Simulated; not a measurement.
# H2MgOSi (SMILES [MgH][O][SiH]): what the fields show

The calculation's input:

```
crystal:
  periodic: [false, false, false]
  atoms:
    - symbol: Mg
      position_ang: [-0.769520, -0.021965, -0.930692]
    - symbol: O
      position_ang: [0.527299, 0.515172, 0.224250]
    - symbol: Si
      position_ang: [1.752360, 0.902734, 1.255842]
    - symbol: H
      position_ang: [1.307388, 2.343630, 1.666764]
    - symbol: H
      position_ang: [-1.959076, -0.537621, -2.001503]
basis:
  gaussian:
    orbitals: def2-TZVPD
hamiltonian:
  xc: {name: PBE0}
output:
  forces: true
  orbitals: {seedname: orbitals}
```

Launched as:

```sh
dft run input.yaml --threads 1 --pin off --max-ram 2610MiB --events-out events.jsonl --progress --plain --runs-dir runs
```

Geometry: B3LYP-D3(BJ)/def2-SVP.

The calculation used isolated molecule in a Gaussian basis; Kohn-Sham density functional theory, functional PBE0.

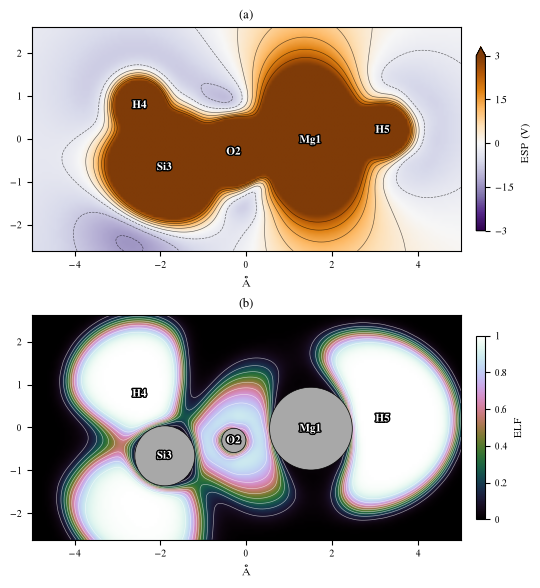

Figure 1. (a) molecular electrostatic potential; (b) ELF on the molecular plane. Grey discs cover the atomic cores in the ELF map.

What does the map show?

The section cuts through Mg, O, Si and H sites.
Si–O (1.65 Å): the ELF peaks at about 0.85 between the atoms; a polar covalent bond.
Mg–O (1.82 Å): the ELF peaks at about 0.85 in the valence shell of O, 0.6 Å from its nucleus, and is about 0.25 at the midpoint (a closed-shell, largely ionic contact).
Si–H (1.56 Å): the ELF climbs to about 1 towards the hydrogen, as it does in any bond to H.
Mg–H (1.68 Å): the ELF climbs to about 1 towards the hydrogen.
The ELF also peaks beside Si3, away from the bonds: lone-pair regions.
In this plane, outside the dense part of the molecule, the potential is most negative (−1.4 V) near Si3.

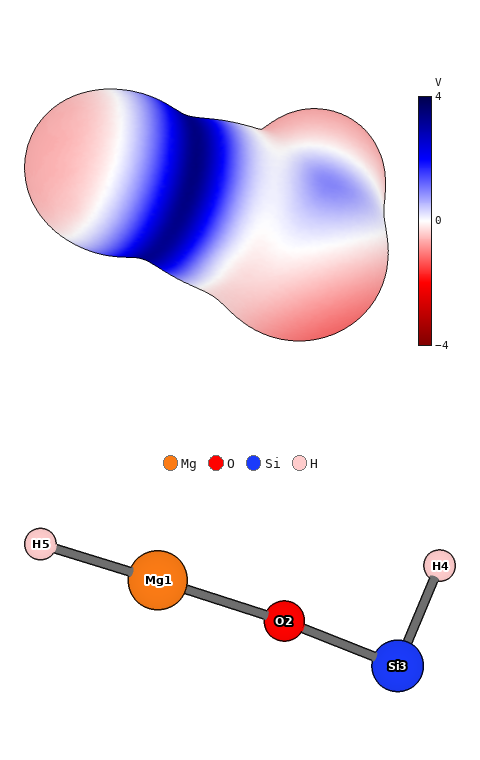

Figure 2. The molecular electrostatic potential painted on the density surface at 0.001 e/bohr³, seen at a tilt; the colour scale runs from red (negative) to blue (positive). The bare structure is drawn below in the same view.

Where is the surface potential most negative and most positive?

The most negative region (about −1.1 V) lies over Si3, the most positive (about +3.4 V) over Mg1.

How polar is the molecule by this calculation?

Its dipole moment is 2.03 D.

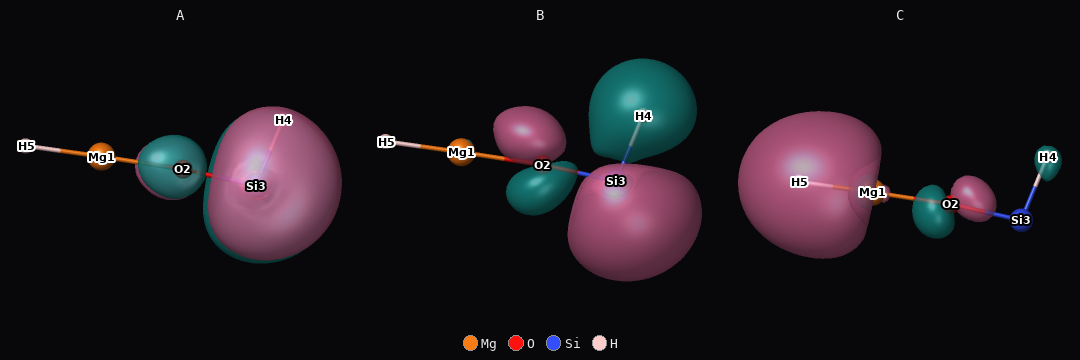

Figure 3. Three frontier orbitals at ±0.08 Å⁻³ᐟ² (teal and pink are the two phases), in no order.

Which picture is the HOMO−1, the HOMO and the LUMO?

C is the HOMO−1 (−8.32 eV). It lies mainly on H5 (about 55 %) and Mg1 (about 35 %); it is symmetric in the molecular plane (an in-plane orbital: σ, lone-pair or in-plane π type). B is the HOMO (−5.65 eV). By Hirshfeld shares it lies mainly on Si3 (about 65 %), H4 (about 20 %) and O2 (about 15 %); it is symmetric in the molecular plane (an in-plane orbital: σ, lone-pair or in-plane π type). A is the LUMO (−1.60 eV). By Hirshfeld shares it lies mainly on Si3 (about 80 %) and O2 (about 10 %); it changes sign across the molecular plane (π type).

What is the HOMO–LUMO gap?

4.05 eV between the orbital energies.

Timing: the run behind this (5 atoms in its input) needed 3.3 s of wall time on one thread of Arm Neoverse V2. The host was shared, so the time is rough. The program was a development build.
